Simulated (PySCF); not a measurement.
# TlO⁻: the SCF solver's settings

Do solver options change the result for TlO⁻, or only the number of cycles?

Method: method and basis as typed in the scripts; program: PySCF 2.14.0.

1 further run of the same task is left out (for a known fault of the program).

### Step 1. The starting structure

TlO⁻: 2 atoms, charge -1, spin multiplicity 1.

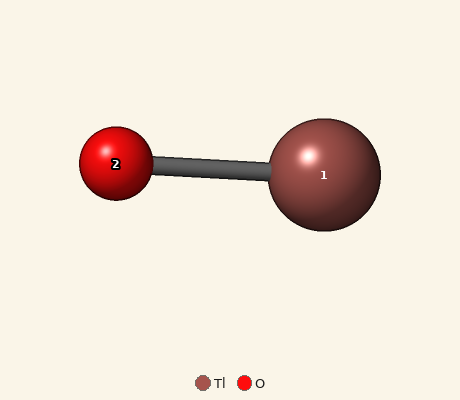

Start geometry, drawn with thallium brown, oxygen red; atoms are numbered from 1 in the order of the file.

### Step 2. Base script

Contents of input.py:

```python
from pyscf import gto, scf

mol = gto.M(
    atom='Tl 0 0 0; O 0 0 2.236',
    basis='crenbl',
    ecp={'Tl': 'crenbl', 'O': 'crenbl'},
    charge=-1,
    spin=0,
    verbose=4,
)
mf = scf.RHF(mol)
mf.kernel()
mf.nuc_grad_method().kernel()
mf.dip_moment()
print('orbital energies (hartree):', mf.mo_energy[..., max(0, mol.nelec[1]-3):mol.nelec[0]+3].round(4))
```

Launch:

```console
> OMP_NUM_THREADS=1 python input.py
```

The log of this run is left out.

Base result: E(SCF) = -65.711755 Eh, 12 cycles, gradient on the second atom 0.0716 Eh/bohr.

The bond length is a typed value, not an optimised one. The dipole of an ion depends on the origin.

### Step 3. Initial guess 1e

Edit 1 changes initial guess: minao → 1e.

Changes to input.py since step 2:

```diff
@@ -11,2 +11,3 @@
 mf = scf.RHF(mol)
+mf.init_guess = '1e'
 mf.kernel()
```

Launch:

```console
> OMP_NUM_THREADS=1 python input.py
```

What it wrote:

```text
PySCF version 2.14.0

[INPUT] verbose = 4
[INPUT] num. atoms = 2
[INPUT] num. electrons = 20
[INPUT] charge = -1
[INPUT] spin (= nelec alpha-beta = 2S) = 0
[INPUT] symmetry False subgroup None
[INPUT] Mole.unit = angstrom
[INPUT] Symbol           X                Y                Z      unit          X                Y                Z       unit  Magmom
[INPUT]  1 Tl     0.000000000000   0.000000000000   0.000000000000 AA    0.000000000000   0.000000000000   0.000000000000 Bohr   0.0
[INPUT]  2 O      0.000000000000   0.000000000000   2.236000000000 AA    0.000000000000   0.000000000000   4.225427614527 Bohr   0.0

nuclear repulsion = 18.4596701483721
number of shells = 18
number of NR pGTOs = 48
number of NR cGTOs = 48
basis = crenbl
ecp = {'Tl': 'crenbl', 'O': 'crenbl'}

******** <class 'pyscf.scf.hf.RHF'> ********
method = RHF
initial guess = 1e
damping factor = 0
level_shift factor = 0
DIIS = <class 'pyscf.scf.diis.CDIIS'>
diis_start_cycle = 1
diis_space = 8
diis_damp = 0
SCF conv_tol = 1e-09
SCF conv_tol_grad = None
SCF max_cycles = 50
direct_scf = True
direct_scf_tol = 1e-13
Set gradient conv threshold to 3.16228e-05
Initial guess from hcore.
  HOMO = -7.4089546176816  LUMO = -6.45578084094874  gap/eV = 25.93718
init E= -55.1779657606073

WARN: HOMO 0.395957485705097 == LUMO 0.395957485705097

cycle= 1 E= -47.7296786983715  delta_E= 7.45  |g|= 4.09  |ddm|= 11.7
  HOMO = -1.40133016495064  LUMO = -1.27874037909451  gap/eV = 3.33584
cycle= 2 E= -52.5021691546572  delta_E= -4.77  |g|= 8.15  |ddm|= 11.3
  HOMO = -0.883829496288889  LUMO = -0.603051198753654  gap/eV = 7.64037
cycle= 3 E= -60.3657115269855  delta_E= -7.86  |g|= 4.99  |ddm|= 7.33
  HOMO = -0.543683203138975  LUMO = -0.109226906560363  gap/eV = 11.82216
cycle= 4 E= -62.6269608409538  delta_E= -2.26  |g|= 3.49  |ddm|=  1.9
  HOMO = -0.298827758953733  LUMO = 0.119340022302917  gap/eV = 11.37892
cycle= 5 E= -65.0000790934642  delta_E= -2.37  |g|= 1.47  |ddm|= 2.46
  HOMO = -0.167959157954995  LUMO = 0.174675724541808  gap/eV = 9.32357
cycle= 6 E= -65.52251415187  delta_E= -0.522  |g|= 0.706  |ddm|=  1.3
  HOMO = 0.0178248072760582  LUMO = 0.20399196894256  gap/eV = 5.06587
cycle= 7 E= -65.6644189060592  delta_E= -0.142  |g|= 0.471  |ddm|= 1.16
  HOMO = -0.0785857829871802  LUMO = 0.203895260469123  gap/eV = 7.68670
cycle= 8 E= -65.7074303873487  delta_E= -0.043  |g|= 0.0874  |ddm|= 0.389
  HOMO = -0.0732897126826031  LUMO = 0.210549753181066  gap/eV = 7.72367
cycle= 9 E= -65.71003689131  delta_E= -0.00261  |g|= 0.0692  |ddm|= 0.212
  HOMO = -0.0830620750594314  LUMO = 0.209231327736839  gap/eV = 7.95371
cycle= 10 E= -65.7114493548718  delta_E= -0.00141  |g|= 0.0119  |ddm|= 0.076
  HOMO = -0.0806639232810382  LUMO = 0.209386882363137  gap/eV = 7.89268
cycle= 11 E= -65.7115991699197  delta_E= -0.00015  |g|= 0.00644  |ddm|= 0.031
  HOMO = -0.0762687030028536  LUMO = 0.209356875547057  gap/eV = 7.77227
cycle= 12 E= -65.711727913363  delta_E= -0.000129  |g|= 0.00274  |ddm|= 0.0425
  HOMO = -0.0737174134094442  LUMO = 0.20940864436311  gap/eV = 7.70425
cycle= 13 E= -65.7117549143082  delta_E= -2.7e-05  |g|= 0.00121  |ddm|= 0.028
  HOMO = -0.0735945613737129  LUMO = 0.209419619037855  gap/eV = 7.70121
cycle= 14 E= -65.7117554175898  delta_E= -5.03e-07  |g|= 9.38e-05  |ddm|= 0.00218
  HOMO = -0.0736008019769534  LUMO = 0.209415781982944  gap/eV = 7.70127
cycle= 15 E= -65.7117554260775  delta_E= -8.49e-09  |g|= 2.98e-05  |ddm|= 0.000351
  HOMO = -0.0736139651593538  LUMO = 0.209416600099523  gap/eV = 7.70165
cycle= 16 E= -65.7117554275072  delta_E= -1.43e-09  |g|= 5.23e-06  |ddm|= 0.000187
  HOMO = -0.0736154098287177  LUMO = 0.209416751324089  gap/eV = 7.70170
cycle= 17 E= -65.7117554275342  delta_E= -2.7e-11  |g|= 1.78e-06  |ddm|= 2.64e-05
  HOMO = -0.0736148750444353  LUMO = 0.209416740015921  gap/eV = 7.70168
Extra cycle  E= -65.711755427534  delta_E= 1.71e-13  |g|= 2.05e-06  |ddm|= 3.47e-06
converged SCF energy = -65.711755427534

******** <class 'pyscf.grad.rhf.Gradients'> for <class 'pyscf.scf.hf.RHF'> ********
unit = Eh/Bohr
--------------- RHF gradients ---------------
         x                y                z
0 Tl     0.0000000000    -0.0000000000    -0.0715939441
1 O    -0.0000000000     0.0000000000     0.0715939441
----------------------------------------------

WARN: System has nonzero charge -1; the dipole moment is origin-dependent.
Location of origin: [0. 0. 0.]

Dipole moment(X, Y, Z, Debye):  0.00000, -0.00000, -8.83512
orbital energies (hartree): [-0.0951 -0.0951 -0.0736  0.2094  0.2094  0.2695]
```

Run time: 1 s. Hardware: 1 thread of Arm Neoverse V2, shared host.

Outcome: E(SCF) = -65.711755 Eh (no change), 17 cycles, gradient on the second atom 0.0716 Eh/bohr.

### Step 4. Point-group symmetry on

Edit 2 changes point-group symmetry: off → on.

Changes to input.py since step 2:

```diff
@@ -8,2 +8,3 @@
     spin=0,
+    symmetry=True,
     verbose=4,
```

Launch:

```console
> OMP_NUM_THREADS=1 python input.py
```

What it wrote:

```text
PySCF version 2.14.0

[INPUT] verbose = 4
[INPUT] num. atoms = 2
[INPUT] num. electrons = 20
[INPUT] charge = -1
[INPUT] spin (= nelec alpha-beta = 2S) = 0
[INPUT] symmetry True subgroup None
[INPUT] Mole.unit = angstrom
[INPUT] Symbol           X                Y                Z      unit          X                Y                Z       unit  Magmom
[INPUT]  1 Tl     0.000000000000   0.000000000000   0.000000000000 AA    0.000000000000   0.000000000000   0.000000000000 Bohr   0.0
[INPUT]  2 O      0.000000000000   0.000000000000   2.236000000000 AA    0.000000000000   0.000000000000   4.225427614527 Bohr   0.0

nuclear repulsion = 18.4596701483721
point group symmetry = Coov
symmetry origin: [0.         0.         0.37981372]
symmetry axis x: [1. 0. 0.]
symmetry axis y: [0. 1. 0.]
symmetry axis z: [0. 0. 1.]
num. orbitals of irrep A1 = 18
num. orbitals of irrep E1x = 11
num. orbitals of irrep E1y = 11
num. orbitals of irrep E2x = 4
num. orbitals of irrep E2y = 4
number of shells = 18
number of NR pGTOs = 48
number of NR cGTOs = 48
basis = crenbl
ecp = {'Tl': 'crenbl', 'O': 'crenbl'}

******** <class 'pyscf.scf.hf_symm.SymAdaptedRHF'> ********
method = SymAdaptedRHF
initial guess = minao
damping factor = 0
level_shift factor = 0
DIIS = <class 'pyscf.scf.diis.CDIIS'>
diis_start_cycle = 1
diis_space = 8
diis_damp = 0
SCF conv_tol = 1e-09
SCF conv_tol_grad = None
SCF max_cycles = 50
direct_scf = True
direct_scf_tol = 1e-13
Freeze 0 electrons in irreps []
    20 free electrons in irreps A1 E1x E1y E2x E2y
Set gradient conv threshold to 3.16228e-05
Initial guess from minao.
init E= -58.2695263037741
HOMO (A1) = -0.629837627951568  LUMO (E1y) = -0.290275227429138  gap/eV = 9.23996
cycle= 1 E= -65.2402875300313  delta_E= -6.97  |g|=  1.4  |ddm|= 2.28
HOMO (A1) = 0.202001958480168  LUMO (E1y) = 0.293815484627821  gap/eV = 2.49837
cycle= 2 E= -61.1602603564423  delta_E= 4.08  |g|= 3.19  |ddm|= 4.05
HOMO (A1) = -0.102975386766218  LUMO (E1y) = 0.189344750147374  gap/eV = 7.95444
cycle= 3 E= -65.572084637721  delta_E= -4.41  |g|= 0.69  |ddm|= 3.42
HOMO (E1y) = -0.0590318211542  LUMO (E1y) = 0.187955208624085  gap/eV = 6.72086
cycle= 4 E= -65.7048336413317  delta_E= -0.133  |g|= 0.114  |ddm|= 0.547
HOMO (A1) = -0.0678323894597493  LUMO (E1y) = 0.206227045833864  gap/eV = 7.45754
cycle= 5 E= -65.7110509227205  delta_E= -0.00622  |g|= 0.0382  |ddm|= 0.286
HOMO (A1) = -0.0735745249079575  LUMO (E1y) = 0.210065623519699  gap/eV = 7.71824
cycle= 6 E= -65.71143211507  delta_E= -0.000381  |g|= 0.0278  |ddm|= 0.0768
HOMO (A1) = -0.0760977721943031  LUMO (E1y) = 0.209726365449977  gap/eV = 7.77767
cycle= 7 E= -65.711665385333  delta_E= -0.000233  |g|= 0.00887  |ddm|= 0.0302
HOMO (A1) = -0.0768524688510976  LUMO (E1y) = 0.209325025731003  gap/eV = 7.78729
cycle= 8 E= -65.711723922481  delta_E= -5.85e-05  |g|= 0.004  |ddm|= 0.0214
HOMO (A1) = -0.0758307461967989  LUMO (E1y) = 0.209313766271522  gap/eV = 7.75918
cycle= 9 E= -65.7117412746365  delta_E= -1.74e-05  |g|= 0.00309  |ddm|= 0.0112
HOMO (A1) = -0.073654335627926  LUMO (E1y) = 0.209405561775752  gap/eV = 7.70245
cycle= 10 E= -65.7117553733295  delta_E= -1.41e-05  |g|= 0.000393  |ddm|= 0.0206
HOMO (A1) = -0.0736154886242411  LUMO (E1y) = 0.209414406101481  gap/eV = 7.70164
cycle= 11 E= -65.7117554267989  delta_E= -5.35e-08  |g|= 3.18e-05  |ddm|= 0.000641
HOMO (A1) = -0.0736145893946161  LUMO (E1y) = 0.209416695268983  gap/eV = 7.70167
cycle= 12 E= -65.7117554275149  delta_E= -7.16e-10  |g|= 5.11e-06  |ddm|= 0.000102
HOMO (A1) = -0.0736150425579686  LUMO (E1y) = 0.209416765143879  gap/eV = 7.70169
Extra cycle  E= -65.7117554275234  delta_E= -8.44e-12  |g|= 5.67e-06  |ddm|= 1.05e-05
converged SCF energy = -65.7117554275234

******** <class 'pyscf.grad.rhf.Gradients'> for <class 'pyscf.scf.hf_symm.SymAdaptedRHF'> ********
unit = Eh/Bohr
--------------- SymAdaptedRHF gradients ---------------
         x                y                z
0 Tl     0.0000000000     0.0000000000    -0.0715933078
1 O     0.0000000000     0.0000000000     0.0715933078
----------------------------------------------

WARN: System has nonzero charge -1; the dipole moment is origin-dependent.
Location of origin: [0. 0. 0.]

Dipole moment(X, Y, Z, Debye):  0.00000,  0.00000, -8.83514
orbital energies (hartree): [-0.0951 -0.0951 -0.0736  0.2094  0.2094  0.2695]
```

Wall time 0.97 s (1 thread of Arm Neoverse V2, shared host).

Result: E(SCF) = -65.711755 Eh (no change), 12 cycles, gradient on the second atom 0.0716 Eh/bohr.

### Step 5. Convergence threshold 1e-11 hartree

Edit 3 changes convergence threshold: default → 1e-11 hartree.

Changes to input.py since step 2:

```diff
@@ -11,2 +11,3 @@
 mf = scf.RHF(mol)
+mf.conv_tol = 1e-11
 mf.kernel()
```

Launch:

```console
> OMP_NUM_THREADS=1 python input.py
```

What it wrote:

```text
PySCF version 2.14.0

[INPUT] verbose = 4
[INPUT] num. atoms = 2
[INPUT] num. electrons = 20
[INPUT] charge = -1
[INPUT] spin (= nelec alpha-beta = 2S) = 0
[INPUT] symmetry False subgroup None
[INPUT] Mole.unit = angstrom
[INPUT] Symbol           X                Y                Z      unit          X                Y                Z       unit  Magmom
[INPUT]  1 Tl     0.000000000000   0.000000000000   0.000000000000 AA    0.000000000000   0.000000000000   0.000000000000 Bohr   0.0
[INPUT]  2 O      0.000000000000   0.000000000000   2.236000000000 AA    0.000000000000   0.000000000000   4.225427614527 Bohr   0.0

nuclear repulsion = 18.4596701483721
number of shells = 18
number of NR pGTOs = 48
number of NR cGTOs = 48
basis = crenbl
ecp = {'Tl': 'crenbl', 'O': 'crenbl'}

******** <class 'pyscf.scf.hf.RHF'> ********
method = RHF
initial guess = minao
damping factor = 0
level_shift factor = 0
DIIS = <class 'pyscf.scf.diis.CDIIS'>
diis_start_cycle = 1
diis_space = 8
diis_damp = 0
SCF conv_tol = 1e-11
SCF conv_tol_grad = None
SCF max_cycles = 50
direct_scf = True
direct_scf_tol = 1e-13
Set gradient conv threshold to 3.16228e-06
Initial guess from minao.
init E= -58.2695263037741
  HOMO = -0.629837627951566  LUMO = -0.29027522742914  gap/eV = 9.23996
cycle= 1 E= -65.2402875300314  delta_E= -6.97  |g|=  1.4  |ddm|= 2.28
  HOMO = 0.202001958480167  LUMO = 0.293815484627816  gap/eV = 2.49837
cycle= 2 E= -61.1602603564423  delta_E= 4.08  |g|= 3.19  |ddm|= 4.05
  HOMO = -0.10297538676622  LUMO = 0.189344750147377  gap/eV = 7.95444
cycle= 3 E= -65.5720846377208  delta_E= -4.41  |g|= 0.69  |ddm|= 3.42
  HOMO = -0.0590318211542001  LUMO = 0.187955208624087  gap/eV = 6.72086
cycle= 4 E= -65.7048336413316  delta_E= -0.133  |g|= 0.114  |ddm|= 0.547
  HOMO = -0.0678323894597492  LUMO = 0.206227045833863  gap/eV = 7.45754
cycle= 5 E= -65.7110509227204  delta_E= -0.00622  |g|= 0.0382  |ddm|= 0.286
  HOMO = -0.0735745249079549  LUMO = 0.210065623519697  gap/eV = 7.71824
cycle= 6 E= -65.7114321150699  delta_E= -0.000381  |g|= 0.0278  |ddm|= 0.0768
  HOMO = -0.0760977721943061  LUMO = 0.209726365449973  gap/eV = 7.77767
cycle= 7 E= -65.711665385333  delta_E= -0.000233  |g|= 0.00887  |ddm|= 0.0302
  HOMO = -0.0768524688510991  LUMO = 0.209325025731001  gap/eV = 7.78729
cycle= 8 E= -65.711723922481  delta_E= -5.85e-05  |g|= 0.004  |ddm|= 0.0214
  HOMO = -0.0758307461968257  LUMO = 0.20931376627152  gap/eV = 7.75918
cycle= 9 E= -65.7117412746364  delta_E= -1.74e-05  |g|= 0.00309  |ddm|= 0.0112
  HOMO = -0.0736543356278159  LUMO = 0.209405561775779  gap/eV = 7.70245
cycle= 10 E= -65.7117553733295  delta_E= -1.41e-05  |g|= 0.000393  |ddm|= 0.0206
  HOMO = -0.073615488624264  LUMO = 0.209414406101462  gap/eV = 7.70164
cycle= 11 E= -65.711755426799  delta_E= -5.35e-08  |g|= 3.18e-05  |ddm|= 0.000641
  HOMO = -0.073614589394614  LUMO = 0.209416695268989  gap/eV = 7.70167
cycle= 12 E= -65.711755427515  delta_E= -7.16e-10  |g|= 5.11e-06  |ddm|= 0.000102
  HOMO = -0.0736150472438216  LUMO = 0.209416779707813  gap/eV = 7.70169
cycle= 13 E= -65.7117554275343  delta_E= -1.94e-11  |g|= 1.31e-06  |ddm|= 1.57e-05
  HOMO = -0.0736151107148569  LUMO = 0.20941672509889  gap/eV = 7.70169
cycle= 14 E= -65.7117554275349  delta_E= -5.97e-13  |g|= 3.23e-07  |ddm|= 3.09e-06
  HOMO = -0.0736150145457325  LUMO = 0.209416731191925  gap/eV = 7.70169
Extra cycle  E= -65.7117554275351  delta_E= -1.14e-13  |g|= 3.38e-07  |ddm|= 7.06e-07
converged SCF energy = -65.7117554275351

******** <class 'pyscf.grad.rhf.Gradients'> for <class 'pyscf.scf.hf.RHF'> ********
unit = Eh/Bohr
--------------- RHF gradients ---------------
         x                y                z
0 Tl     0.0000000000    -0.0000000000    -0.0715938785
1 O    -0.0000000000     0.0000000000     0.0715938785
----------------------------------------------

WARN: System has nonzero charge -1; the dipole moment is origin-dependent.
Location of origin: [0. 0. 0.]

Dipole moment(X, Y, Z, Debye):  0.00000, -0.00000, -8.83513
orbital energies (hartree): [-0.0951 -0.0951 -0.0736  0.2094  0.2094  0.2695]
```

It took 0.99 s on 1 thread of Arm Neoverse V2, shared host.

This run: E(SCF) = -65.711755 Eh (no change), 14 cycles, gradient on the second atom 0.0716 Eh/bohr.

### Step 6. Side by side

```tsv
run	E(SCF) (hartree)	from base (eV)	cycles	gap (eV)
base	-65.711755	0	12	7.70
initial guess 1e	-65.711755	0.0000	17	7.70
point-group symmetry on	-65.711755	0.0000	12	7.70
convergence threshold 1e-11 hartree	-65.711755	0.0000	14	7.70
```

Wall time on 1 thread of Arm Neoverse V2, shared host, start-up included: base 1 s; initial guess 1e 1 s; point-group symmetry on 0.97 s; convergence threshold 1e-11 hartree 0.99 s.

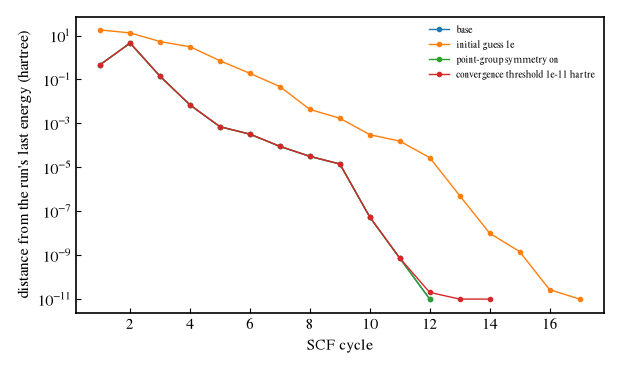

Convergence of the SCF energy, run by run.

The SCF energy stays the same, to the digits that matter, with initial guess 1e or point-group symmetry on or convergence threshold 1e-11 hartree. The base needs 12 cycles and the run with initial guess 1e needs 17.
